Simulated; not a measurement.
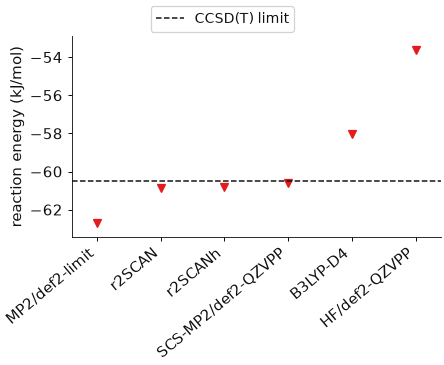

Electronic reaction energy of AlH₃S₂ ([SH][AlH][SH]) + BSi₂H₇O (B[SiH](O)[SiH3]) → AlH₃S₂O ([OH][Al]([SH])[SH]) + BSi₂H₇ (B[SiH2][SiH3]) (SMILES in brackets) at several levels (functionals in def2-TZVPP unless a basis is named), isolated molecules at PBE0-D4 triple-zeta geometries, minima by their frequencies, no zero-point or thermal terms. The line is frozen-core CCSD(T) at the basis limit (MP2 extrapolated from triple and quadruple zeta, plus CCSD(T) less MP2 in a smaller set). No dispersion term is added to r2SCAN and r2SCANh. The distance of SCS-MP2/def2-QZVPP to the limit includes basis error.

> What range do the values span, the line included?

From −62.7 kJ/mol (MP2/def2-limit) to −53.6 kJ/mol (HF/def2-QZVPP).

> Give the values.

```csv
level,kJ/mol,less CCSD(T) limit
MP2/def2-limit,−62.7,−2.2
r2SCAN,−60.9,−0.3
r2SCANh,−60.8,−0.3
SCS-MP2/def2-QZVPP,−60.6,−0.1
B3LYP-D4,−58.0,2.5
HF/def2-QZVPP,−53.6,6.9
CCSD(T) limit,−60.5,0.0
```
